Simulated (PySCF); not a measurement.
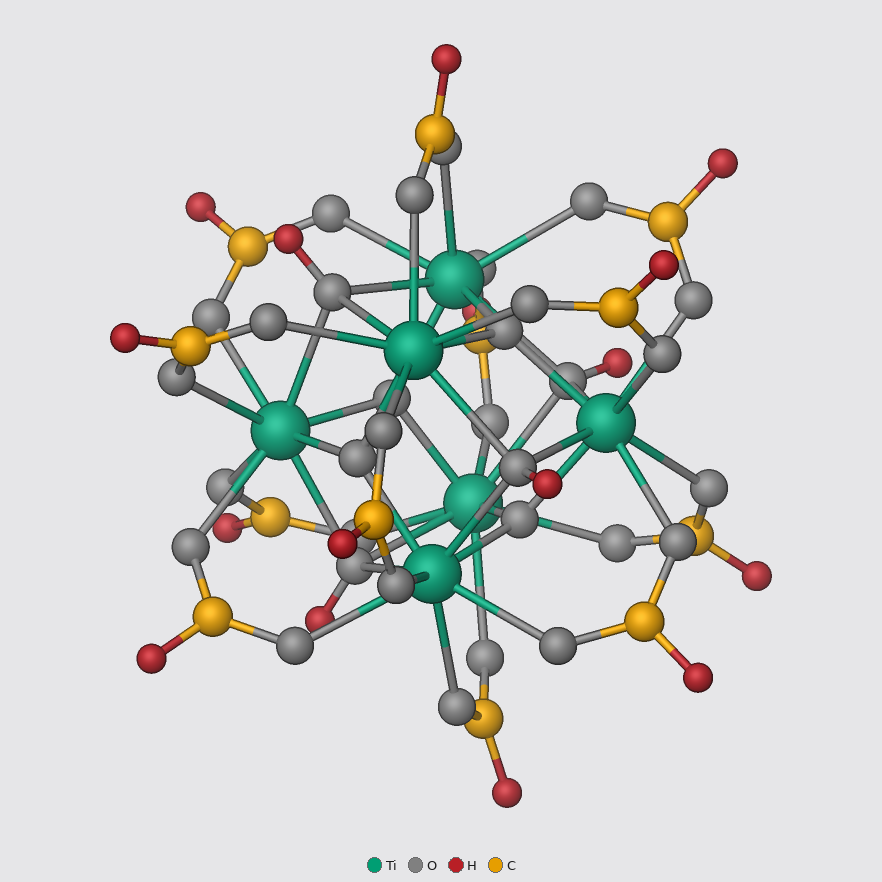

Charge 0, singlet. Computed geometry: GFN2-xTB optimisation. No frequency run is at hand to confirm it as a minimum. Method: PBE0/def2-SVP, gas phase (PySCF 2.14.0). Excitations: vertical, Tamm–Dancoff approximation.

What is the LUMO energy (Kohn–Sham orbital)?

Answer. −3.71 eV.

What is the dipole moment?

Answer. 0.01 D.

Estimate the HOMO energy (Kohn–Sham orbital).

Answer. −8.17 eV.

What is the lowest vertical singlet excitation?

Answer. 3.40 eV.

The geometry is semi-empirical. Around Ti such bond lengths and angles can be off by a tenth of an ångström or more and by several degrees, and values that hang on the shape move with them.

A run of the PySCF calculation behind this (66 atoms in its input) took 6.9 min of wall time on 8 threads of Arm Neoverse N1, with a peak memory of 8 GiB. The host was shared, so the time is rough.
